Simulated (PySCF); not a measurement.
## Electronic structure of C$_{4}$H$_{9}$ClSSi$_{2}$ in real space

```xyz
17

C    -2.2595    2.2841   -0.3102
C    -1.7367    0.9712   -0.6077
C    -1.3041   -0.1262   -0.8635
Si   -0.5944   -1.7931   -1.2162
Si    1.2532   -2.1903    0.1422
Cl    0.7730   -1.9939    2.1141
S     2.8854   -0.8369   -0.2884
C     2.1216    0.7446    0.1908
H    -1.4628    2.9284    0.0624
H    -2.6837    2.7286   -1.2103
H    -3.0383    2.2099    0.4485
H    -0.2217   -1.8099   -2.6364
H    -1.6420   -2.7924   -0.9717
H     1.9402   -3.4667   -0.0015
H     2.8669    1.5151    0.0241
H     1.8517    0.7106    1.2422
H     1.2442    0.9290   -0.4223
```

Geometry: GFN2-xTB.

Method: PBE0/pcSseg-1, SCF density, gas phase, non-relativistic (PySCF 2.14.0).

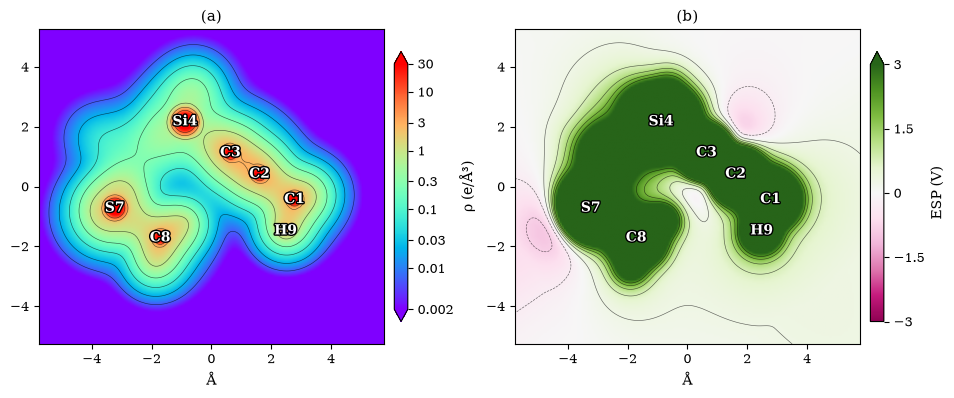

Figure 1. (a) total electron density; (b) molecular electrostatic potential on the plane of atoms C2, C1 and H9.

Describe what can be read from this map.

Atoms in the plane: C, Si, S and H.
C–C (1.21 Å): ρ at the midpoint is about 2.7 e/Å³.
C–S (1.82 Å): the density is about 1.2 e/Å³ at the midpoint.
C–Si (1.85 Å): the density is about 0.92 e/Å³ at the midpoint.
C–H (1.09 Å): ρ is about 2 e/Å³ halfway.
In this plane, outside the dense part of the molecule, the potential is most negative (−1.0 V) near S7.

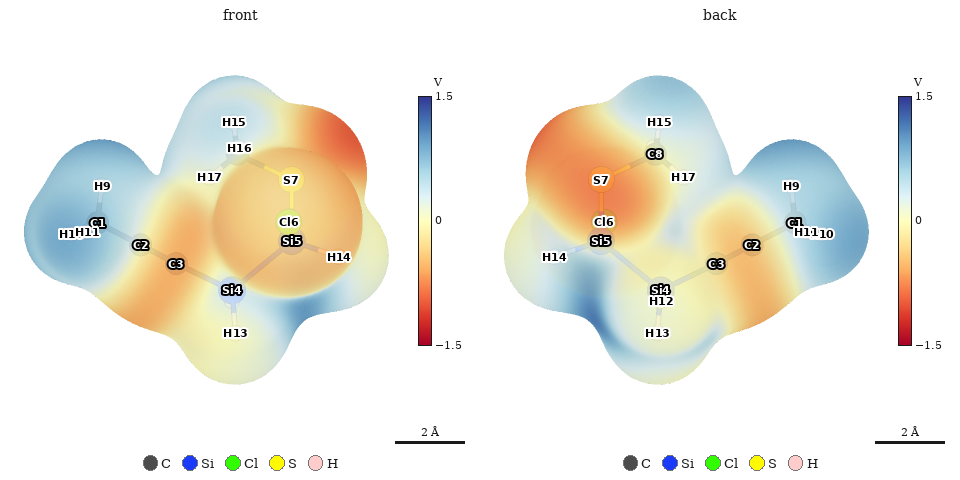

Figure 2. The molecular electrostatic potential painted on the density surface at 0.001 e/bohr³, seen from the front and from behind; red is negative and blue positive.

Which sites attract a positive test charge, and which a negative one?

A positive charge is drawn to the negative regions and a negative charge to the positive ones. The most negative region (about −0.9 V) lies over S7, the most positive (about +1.1 V) over Si4 and Si5.

Time and hardware: the PBE0/pcSseg-1 NMR shielding run behind this (17 atoms in its input) needed 99 s on one thread of Arm Neoverse N1, with a peak memory of 0.95 GiB. The host was shared, so the time is rough.
